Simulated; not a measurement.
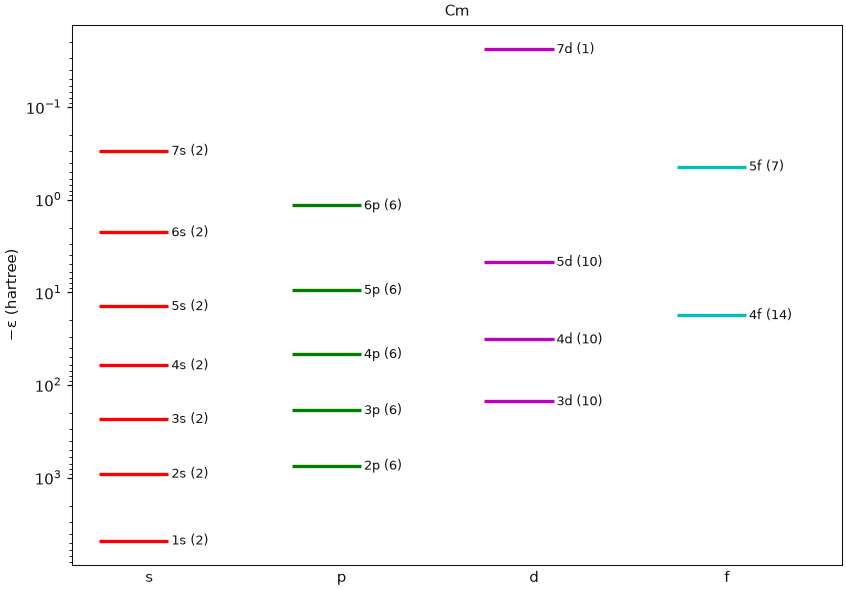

Fig. 1: All occupied levels, on a logarithmic scale of binding energy, are drawn by angular momentum (occupations in brackets). The highest occupied level is 7d at −0.0239 hartree. The highest 3 occupied levels, from the top down, are 7d (−0.0239 hartree), 7s (−0.298 hartree), 5f (−0.440 hartree). The open 5f shell lies under a filled one.

# Atomic calculation, with input and output: Cm

The neutral curium atom in the configuration [Rn] 5f7 7s2 7d1. Computed at this level: scalar-relativistic Kohn-Sham, SCAN, spin-unpolarised, spherical densities, finite nucleus (the in-house radial solver).

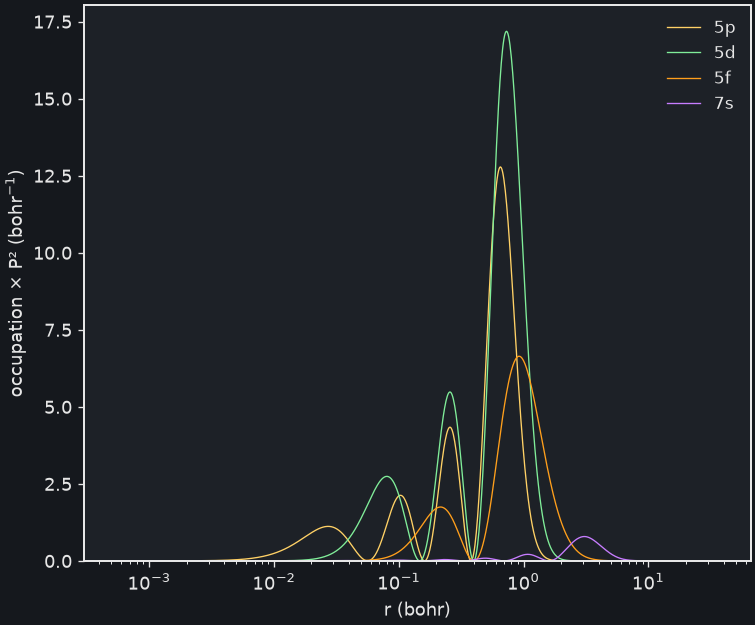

Fig. 2: The radial probability densities P² of 5d, 7s, 5f and 5p, each times its occupation. 5p: outer maximum at 0.653 bohr, ⟨r⟩ = 0.692 bohr, 3 nodes, eigenvalue −256.3 eV; 5d: outer maximum at 0.730 bohr, ⟨r⟩ = 0.803 bohr, 2 nodes, eigenvalue −127.8 eV; 5f: outer maximum at 0.922 bohr, ⟨r⟩ = 1.22 bohr, 1 node, eigenvalue −12.0 eV; 7s: outer maximum at 3.07 bohr, ⟨r⟩ = 3.47 bohr, 6 nodes, eigenvalue −8.11 eV.

These pictures come from the run below.

### Input
```
Z 96
configuration [Rn] 5f7 7s2 7d1
relativity scalar-relativistic
functional scan,scan
spin unpolarised
nucleus finite rms 5.8153 fm
c 137.035999084
```

Energies in input and log are in hartree, lengths in bohr (the nuclear radius in fm).

### The program's output
```
1s      1   2.0000       -4734.90390875
2s      1   2.0000        -901.75125406
2p      1   6.0000        -737.77482537
3s      1   2.0000        -231.67732419
3p      1   6.0000        -186.44938939
3d      1  10.0000        -149.56558764
4s      1   2.0000         -61.06988029
4p      1   6.0000         -46.27205908
4d      1  10.0000         -32.17445113
4f      1  14.0000         -17.61143898
5s      1   2.0000         -14.08183579
5p      1   6.0000          -9.42068634
5d      1  10.0000          -4.69761830
5f      1   7.0000          -0.43974419
6s      1   2.0000          -2.25204237
6p      1   6.0000          -1.15545021
7s      1   2.0000          -0.29817652
7d      1   1.0000          -0.02389900
Etot -31203.73160030424
Ekin 37341.97850735337
Encl -79547.08444024879
Eh 11512.364710490028
Exc -510.99037789885546
err 7.350657462272026e-06
it 18
```

### Orbitals

| orbital | occupation | energy (eV) | ⟨r⟩ (bohr) | outer maximum (bohr) |
| --- | --- | --- | --- | --- |
| 1s | 2 | −128843.3 | 0.01280 | 0.00751 |
| 2s | 2 | −24537.9 | 0.05369 | 0.0452 |
| 2p | 6 | −20075.9 | 0.05064 | 0.0391 |
| 3s | 2 | −6304.3 | 0.1386 | 0.128 |
| 3p | 6 | −5073.5 | 0.1438 | 0.132 |
| 3d | 10 | −4069.9 | 0.1312 | 0.108 |
| 4s | 2 | −1661.8 | 0.2987 | 0.285 |
| 4p | 6 | −1259.1 | 0.3234 | 0.306 |
| 4d | 10 | −875.511 | 0.3350 | 0.309 |
| 4f | 14 | −479.232 | 0.3276 | 0.267 |
| 5s | 2 | −383.186 | 0.6140 | 0.586 |
| 5p | 6 | −256.350 | 0.6917 | 0.653 |
| 5d | 10 | −127.829 | 0.8034 | 0.730 |
| 6s | 2 | −61.281 | 1.350 | 1.23 |
| 6p | 6 | −31.441 | 1.681 | 1.48 |
| 5f | 7 | −11.966 | 1.219 | 0.922 |
| 7s | 2 | −8.114 | 3.468 | 3.07 |
| 7d | 1 | −0.650 | 11.76 | 10.4 |

### Results in brief

```
                       quantity                      value
                        outcome                  converged
                   total energy        −31203.7316 hartree
                 kinetic energy         37341.9785 hartree
        electron–nucleus energy        −79547.0844 hartree
                 Hartree energy         11512.3647 hartree
    exchange–correlation energy        −510.990378 hartree
radius at density 0.001 e/bohr³                  4.83 bohr
                 SCF iterations                         18
                       hardware  1 CPU thread, shared host
```

### Remarks

This is an excited configuration.

Cost: the run behind this needed 0.22 s on one thread (processor not recorded).
